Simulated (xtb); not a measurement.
# AlH2SBrO (SMILES [OH][Al]([SH])[Br]) at GFN2-xTB

Wanted: a structure relaxation of AlH2SBrO. 

Program for the calculation: xtb 6.7.1.

1 further run of the same task is left out (set aside as unsound or not needed).

## Step 1: The molecule

AlH2SBrO has 6 atoms, charge 0, and is taken as a singlet. SMILES: `[OH][Al]([SH])[Br]`. All atoms were displaced at random from a relaxed shape. The run starts from this shape.

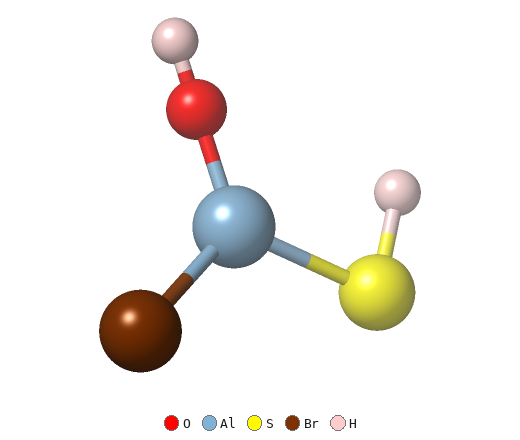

The structure, seen from a chosen angle (oxygen red, aluminium light blue, sulfur yellow, bromine brown, hydrogen pink).

## Step 2: A geometry optimisation at GFN2-xTB

File input.inp:

```
$opt
   engine=inertial
$end
```

File mol.xyz:

```xyz
6
start
O      0.217540     1.169190    -0.698620
Al    -0.433700    -0.192280    -0.159350
S      0.513490    -1.472890     1.373100
Br    -2.466490    -0.825090    -0.927110
H      0.534440     1.989780    -0.989880
H      1.600800    -0.525580     1.449940
```

Command:

```bash
$ xtb -I input.inp -o normal --gfn 2 -P 1 -- mol.xyz | tee out.txt
```

Log:

```text
* xtb version 6.7.1
   ID    Z sym.   atoms
    1    8 O      1
    2   13 Al     2
    3   16 S      3
    4   35 Br     4
    5    1 H      5, 6

           -------------------------------------------------
          |                Calculation Setup                |
           -------------------------------------------------

          program call               : xtb -I input.inp -o normal --gfn 2 -P 1 -- mol.xyz
          coordinate file            : mol.xyz
          omp threads                :                     1

           -------------------------------------------------
          |                 G F N 2 - x T B                 |
           -------------------------------------------------

      * Hamiltonian:
        H0-scaling (s, p, d)           1.850000    2.230000    2.230000
        zeta-weighting                 0.500000
      * Dispersion:
        s8                             2.700000
        a1                             0.520000
        a2                             5.000000
        s9                             5.000000
      * Repulsion:
        kExp                           1.500000    1.000000
        rExp                           1.000000
      * Coulomb:
        alpha                          2.000000
        third order                    shell-resolved
        anisotropic                    true
        a3                             3.000000
        a5                             4.000000
        cn-shift                       1.200000
        cn-exp                         4.000000
        max-rad                        5.000000

          ...................................................
          :                      SETUP                      :
          :.................................................:
          :  # basis functions                  36          :
          :  # atomic orbitals                  33          :
          :  # shells                           13          :
          :  # electrons                        24          :
          :  max. iterations                   250          :
          :  Hamiltonian                  GFN2-xTB          :
          :  restarted?                      false          :
          :  GBSA solvation                  false          :
          :  PC potential                    false          :
          :  electronic temp.          300.0000000     K    :
          :  accuracy                    1.0000000          :
          :  -> integral cutoff          0.2500000E+02      :
          :  -> integral neglect         0.1000000E-07      :
          :  -> SCF convergence          0.1000000E-05 Eh   :
          :  -> wf. convergence          0.1000000E-03 e    :
          :  Broyden damping             0.4000000          :
          :  net charge                          0          :
          :  unpaired electrons                  0          :
          ...................................................

 iter      E             dE          RMSdq      gap      omega  full diag
   1    -13.6533215 -0.136533E+02  0.135E+01    4.64       0.0  T
   2    -13.7047964 -0.514749E-01  0.786E+00    3.76       1.0  T
   3    -13.7105592 -0.576279E-02  0.355E+00    3.86       1.0  T
[... 13 lines of this table left out ...]
  17    -13.7211131 -0.389804E-10  0.140E-04    3.63     291.7  T

   *** convergence criteria satisfied after 17 iterations ***

         #    Occupation            Energy/Eh            Energy/eV
      -------------------------------------------------------------
         1        2.0000           -0.8349279             -22.7195
       ...           ...                  ...                  ...
         6        2.0000           -0.5113141             -13.9136
         7        2.0000           -0.4998350             -13.6012
         8        2.0000           -0.4801241             -13.0648
[... 8 lines of this table left out ...]
        17                         -0.0817451              -2.2244
       ...                                ...                  ...
        33                          1.7068114              46.4447
      -------------------------------------------------------------
                  HL-Gap            0.1332291 Eh            3.6253 eV
             Fermi-level           -0.3412064 Eh           -9.2847 eV

 SCC (total)                   0 d,  0 h,  0 min,  0.006 sec
 SCC setup                      ...        0 min,  0.000 sec (  1.279%)
 Dispersion                     ...        0 min,  0.000 sec (  0.396%)
 classical contributions        ...        0 min,  0.000 sec (  0.219%)
 integral evaluation            ...        0 min,  0.001 sec ( 14.808%)
 iterations                     ...        0 min,  0.004 sec ( 59.705%)
 molecular gradient             ...        0 min,  0.001 sec ( 22.432%)
 printout                       ...        0 min,  0.000 sec (  1.031%)

[... 24 lines left out ...]
          :   energy convergence        0.5000000E-05 Eh    :
[... 28 lines left out ...]
 * total energy  :   -13.6503351 Eh     change    :  -0.3935674E-03 Eh
[... 18 lines left out ...]
 * total energy  :   -13.6508903 Eh     change    :  -0.5551794E-03 Eh
[... 18 lines left out ...]
 * total energy  :   -13.6515658 Eh     change    :  -0.6754496E-03 Eh
[... 18 lines left out ...]
 * total energy  :   -13.6523115 Eh     change    :  -0.7457353E-03 Eh
[... 18 lines left out ...]
 * total energy  :   -13.6530724 Eh     change    :  -0.7608718E-03 Eh
[... 16 lines left out ...]
 * total energy  :   -13.6538629 Eh     change    :  -0.7905799E-03 Eh
[... 16 lines left out ...]
 * total energy  :   -13.6545857 Eh     change    :  -0.7227277E-03 Eh
[... 16 lines left out ...]
 * total energy  :   -13.6550928 Eh     change    :  -0.5071375E-03 Eh
[... 16 lines left out ...]
 * total energy  :   -13.6551961 Eh     change    :  -0.1032916E-03 Eh
[... 15 lines left out ...]
 * total energy  :   -13.6551991 Eh     change    :  -0.2982985E-05 Eh
[... 17 lines left out ...]
 * total energy  :   -13.6552049 Eh     change    :  -0.5812393E-05 Eh
[... 17 lines left out ...]
 * total energy  :   -13.6552132 Eh     change    :  -0.8340958E-05 Eh
[... 17 lines left out ...]
 * total energy  :   -13.6552237 Eh     change    :  -0.1044131E-04 Eh
[... 17 lines left out ...]
 * total energy  :   -13.6552357 Eh     change    :  -0.1200985E-04 Eh
[... 17 lines left out ...]
 * total energy  :   -13.6552487 Eh     change    :  -0.1297430E-04 Eh
[... 17 lines left out ...]
 * total energy  :   -13.6552634 Eh     change    :  -0.1470774E-04 Eh
[... 17 lines left out ...]
 * total energy  :   -13.6552790 Eh     change    :  -0.1567276E-04 Eh
[... 18 lines left out ...]
 * total energy  :   -13.6552944 Eh     change    :  -0.1537495E-04 Eh
[... 18 lines left out ...]
 * total energy  :   -13.6553078 Eh     change    :  -0.1335996E-04 Eh
[... 18 lines left out ...]
 * total energy  :   -13.6553173 Eh     change    :  -0.9548699E-05 Eh
[... 19 lines left out ...]
 * total energy  :   -13.6553216 Eh     change    :  -0.4292596E-05 Eh
[... 18 lines left out ...]
 * total energy  :   -13.6553240 Eh     change    :  -0.2342543E-05 Eh
[... 17 lines left out ...]
 * total energy  :   -13.6553260 Eh     change    :  -0.2009154E-05 Eh
[... 17 lines left out ...]
 * total energy  :   -13.6553289 Eh     change    :  -0.2925378E-05 Eh
[... 17 lines left out ...]
 * total energy  :   -13.6553334 Eh     change    :  -0.4546896E-05 Eh
[... 17 lines left out ...]
 * total energy  :   -13.6553406 Eh     change    :  -0.7124009E-05 Eh
[... 17 lines left out ...]
 * total energy  :   -13.6553506 Eh     change    :  -0.9989656E-05 Eh
[... 17 lines left out ...]
 * total energy  :   -13.6553631 Eh     change    :  -0.1254474E-04 Eh
[... 18 lines left out ...]
 * total energy  :   -13.6553771 Eh     change    :  -0.1397054E-04 Eh
[... 18 lines left out ...]
 * total energy  :   -13.6553905 Eh     change    :  -0.1346843E-04 Eh
[... 18 lines left out ...]
 * total energy  :   -13.6554015 Eh     change    :  -0.1098747E-04 Eh
[... 18 lines left out ...]
 * total energy  :   -13.6554099 Eh     change    :  -0.8372598E-05 Eh
[... 18 lines left out ...]
 * total energy  :   -13.6554183 Eh     change    :  -0.8350009E-05 Eh
[... 18 lines left out ...]
 * total energy  :   -13.6554298 Eh     change    :  -0.1151308E-04 Eh
[... 16 lines left out ...]
 * total energy  :   -13.6554450 Eh     change    :  -0.1526286E-04 Eh
[... 16 lines left out ...]
 * total energy  :   -13.6554598 Eh     change    :  -0.1481181E-04 Eh
[... 16 lines left out ...]
 * total energy  :   -13.6554680 Eh     change    :  -0.8160744E-05 Eh
[... 16 lines left out ...]
 * total energy  :   -13.6554723 Eh     change    :  -0.4302363E-05 Eh
[... 18 lines left out ...]
 * total energy  :   -13.6554795 Eh     change    :  -0.7179781E-05 Eh
[... 16 lines left out ...]
 * total energy  :   -13.6554848 Eh     change    :  -0.5314099E-05 Eh
[... 15 lines left out ...]
 * total energy  :   -13.6554850 Eh     change    :  -0.2005164E-06 Eh
[... 4 lines left out ...]
   *** GEOMETRY OPTIMIZATION CONVERGED AFTER 41 CYCLES ***
[... 18 lines left out ...]
 final structure:
[... 48 lines left out ...]
          :  -> SCF convergence          0.1000000E-05 Eh   :
[... 11 lines left out ...]
   *** convergence criteria satisfied after 3 iterations ***
[... 16 lines left out ...]
 SCC (total)                   0 d,  0 h,  0 min,  0.003 sec
 SCC setup                      ...        0 min,  0.000 sec (  1.506%)
 Dispersion                     ...        0 min,  0.000 sec (  0.972%)
 classical contributions        ...        0 min,  0.000 sec (  0.160%)
 integral evaluation            ...        0 min,  0.001 sec ( 27.889%)
 iterations                     ...        0 min,  0.001 sec ( 22.076%)
 molecular gradient             ...        0 min,  0.001 sec ( 44.389%)
 printout                       ...        0 min,  0.000 sec (  2.764%)

         :::::::::::::::::::::::::::::::::::::::::::::::::::::
         ::                     SUMMARY                     ::
         :::::::::::::::::::::::::::::::::::::::::::::::::::::
         :: total energy             -13.655484999103 Eh    ::
         :: gradient norm              0.000855583868 Eh/a0 ::
         :: HOMO-LUMO gap              3.711626118186 eV    ::
         ::.................................................::
         :: SCC energy               -13.725449516867 Eh    ::
         :: -> isotropic ES            0.066870594057 Eh    ::
         :: -> anisotropic ES         -0.000208594931 Eh    ::
         :: -> anisotropic XC         -0.009643797865 Eh    ::
         :: -> dispersion             -0.003778700961 Eh    ::
         :: repulsion energy           0.069964517764 Eh    ::
         :: add. restraining           0.000000000000 Eh    ::
         :: total charge               0.000000000000 e     ::
         :::::::::::::::::::::::::::::::::::::::::::::::::::::

           -------------------------------------------------
          |                Property Printout                |
           -------------------------------------------------

    * Orbital Energies and Occupations

         #    Occupation            Energy/Eh            Energy/eV
      -------------------------------------------------------------
         1        2.0000           -0.8376841             -22.7945
         2        2.0000           -0.7251897             -19.7334
         3        2.0000           -0.7073166             -19.2471
[... 19 lines of this table left out ...]
        23                          0.0357636               0.9732
       ...                                ...                  ...
        33                          1.7348402              47.2074
      -------------------------------------------------------------
                  HL-Gap            0.1363998 Eh            3.7116 eV
             Fermi-level           -0.3419235 Eh           -9.3042 eV

     #   Z          covCN         q      C6AA      α(0)
     1   8 O        1.542    -0.479    22.532     6.404
     2  13 Al       2.368     0.430   100.655    21.096
     3  16 S        1.763    -0.288   153.476    20.852
     4  35 Br       0.793    -0.169   189.328    22.184
     5   1 H        0.807     0.320     0.663     1.279
     6   1 H        0.923     0.186     1.172     1.693

 Mol. C6AA /au·bohr⁶  :       1797.756424
 Mol. C8AA /au·bohr⁸  :     101799.634883
 Mol. α(0) /au        :         73.507876

Wiberg/Mayer (AO) data.
largest (>0.10) Wiberg bond orders for each atom

 ---------------------------------------------------------------------------
     #   Z sym  total        # sym  WBO       # sym  WBO       # sym  WBO
 ---------------------------------------------------------------------------
     1   8 O    2.285 --     2 Al   1.358     5 H    0.854
     2  13 Al   3.859 --     1 O    1.358     4 Br   1.229     3 S    1.184
     3  16 S    2.235 --     2 Al   1.184     6 H    0.902     4 Br   0.103
     4  35 Br   1.376 --     2 Al   1.229     3 S    0.103
     5   1 H    0.897 --     1 O    0.854
     6   1 H    0.965 --     3 S    0.902
 ---------------------------------------------------------------------------

Topologies differ in total number of bonds
Writing topology from bond orders to xtbtopo.mol

molecular dipole:
                 x           y           z       tot (Debye)
 q only:        0.762       0.822      -0.074
   full:        1.603       1.380       0.063       5.379
molecular quadrupole (traceless):
                xx          xy          yy          xz          yz          zz
 q only:       -1.509      -0.159       1.116      -1.467       0.006       0.392
  q+dip:       -7.309      -2.553       4.711      -6.262      -0.694       2.599
   full:       -7.629      -3.172       4.485      -7.126       0.382       3.144

           -------------------------------------------------
          |                Geometry Summary                 |
           -------------------------------------------------

      molecular mass/u    :      156.9651401
   center of mass at/Å    :       -1.1893570      -0.6244272      -0.2896911
  moments of inertia/u·Å² :        0.1181859E+03   0.3857763E+03   0.5039585E+03
rotational constants/cm⁻¹ :        0.1426366E+00   0.4369795E-01   0.3345044E-01

 * 5 selected distances

     #   Z          #   Z                                           value/Å
     1   8 O        2  13 Al                                      1.6373508
     2  13 Al       3  16 S                                       2.1910223
     2  13 Al       4  35 Br                                      2.2528617 (max)
     1   8 O        5   1 H                                       0.9462079 (min)
     3  16 S        6   1 H                                       1.3279304

 * 5 distinct bonds (by element types)

   Z      Z             #   av. dist./Å        max./Å        min./Å
   1 H    8 O           1     0.9462079     0.9462079     0.9462079
   8 O   13 Al          1     1.6373508     1.6373508     1.6373508
   1 H   16 S           1     1.3279304     1.3279304     1.3279304
  13 Al  16 S           1     2.1910223     2.1910223     2.1910223
  13 Al  35 Br          1     2.2528617     2.2528617     2.2528617

optimized geometry written to: xtbopt.xyz

           -------------------------------------------------
          | TOTAL ENERGY              -13.655484999103 Eh   |
          | GRADIENT NORM               0.000855583868 Eh/α |
          | HOMO-LUMO GAP               3.711626118186 eV   |
           -------------------------------------------------

------------------------------------------------------------------------
------------------------------------------------------------------------
 total:
 * wall-time:     0 d,  0 h,  0 min,  0.164 sec
 *  cpu-time:     0 d,  0 h,  0 min,  0.164 sec
 * ratio c/w:     1.000 speedup
 SCF:
 * wall-time:     0 d,  0 h,  0 min,  0.006 sec
 *  cpu-time:     0 d,  0 h,  0 min,  0.006 sec
 * ratio c/w:     1.000 speedup
 ANC optimizer:
 * wall-time:     0 d,  0 h,  0 min,  0.150 sec
 *  cpu-time:     0 d,  0 h,  0 min,  0.150 sec
 * ratio c/w:     1.000 speedup
```

Standard error:

```text
normal termination of xtb
```

It also wrote xtbopt.xyz:

```text
6
 energy: -13.655484999103 gnorm: 0.000855583868 xtb: 6.7.1
O            0.24343045348274        1.17618925432442       -0.64756968280109
Al          -0.47304385815080       -0.20451763055155       -0.13646288994723
S            0.56306409125033       -1.42475988765973        1.35955415531392
Br          -2.47799798827046       -0.83946069275175       -0.94417029952649
H            0.54704991057223        1.99081374915081       -1.02108183125170
H            1.56357739111596       -0.55513479251220        1.43781054821260
```

It took 0.18 s on 1 thread of Intel Xeon Platinum 8488C (Sapphire Rapids), shared host.

The path in brief:

```tsv
step	energy from the first frame kept (eV)
0	0.0000
2	-0.0258
4	-0.0645
6	-0.1067
8	-0.1402
10	-0.1431
12	-0.1435
14	-0.1441
16	-0.1448
18	-0.1457
20	-0.1463
22	-0.1465
24	-0.1466
26	-0.1469
28	-0.1475
30	-0.1483
32	-0.1488
34	-0.1493
36	-0.1502
38	-0.1505
40	-0.1508
41	-0.1508
```

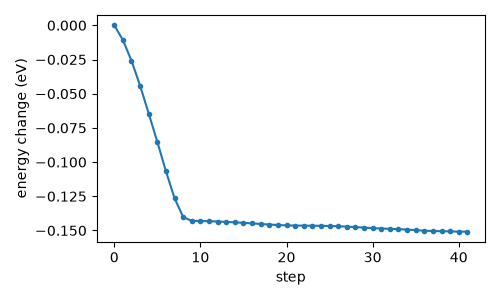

Energy along the run.

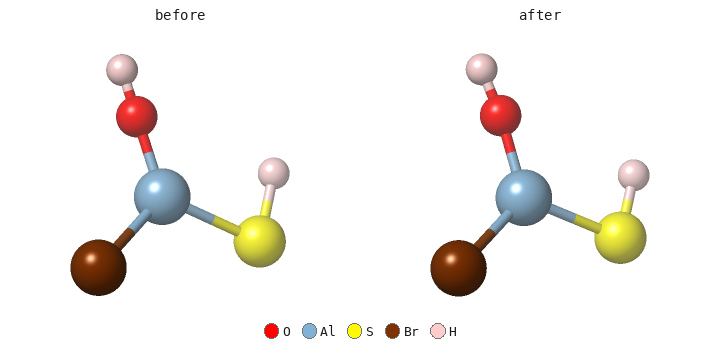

Before and after, at one scale.

After the run. Bond lengths: O1–Al2 1.637 Å, Al2–S3 2.191 Å, Al2–Br4 2.253 Å, O1–H5 0.946 Å, S3–H6 1.328 Å. Angles: O1–Al2–S3 118.4°, O1–Al2–Br4 121.0°, S3–Al2–Br4 120.6°, Al2–O1–H5 171.7°, Al2–S3–H6 91.8°.

## Step 3: Outcome

Level: GFN2-xTB.

| quantity | value |
| --- | --- |
| total energy at the end | -13.65548 Eh |
| dipole moment | 5.38 D |
| HOMO energy | -11.16 eV |
| LUMO energy | -7.45 eV |
| HOMO–LUMO gap | 3.71 eV |
| dispersion energy | -9.92 kJ/mol |
| mean polarisability (D4 model) | 73.5 bohr³ |

**Reading.** At the final geometry: Bond lengths: O1–Al2 1.637 Å, Al2–S3 2.191 Å, Al2–Br4 2.253 Å, O1–H5 0.946 Å, S3–H6 1.328 Å. Angles: O1–Al2–S3 118.4°, O1–Al2–Br4 121.0°, S3–Al2–Br4 120.6°, Al2–O1–H5 171.7°, Al2–S3–H6 91.8°. The optimisation took 41 steps and changed the energy by -0.151 eV.
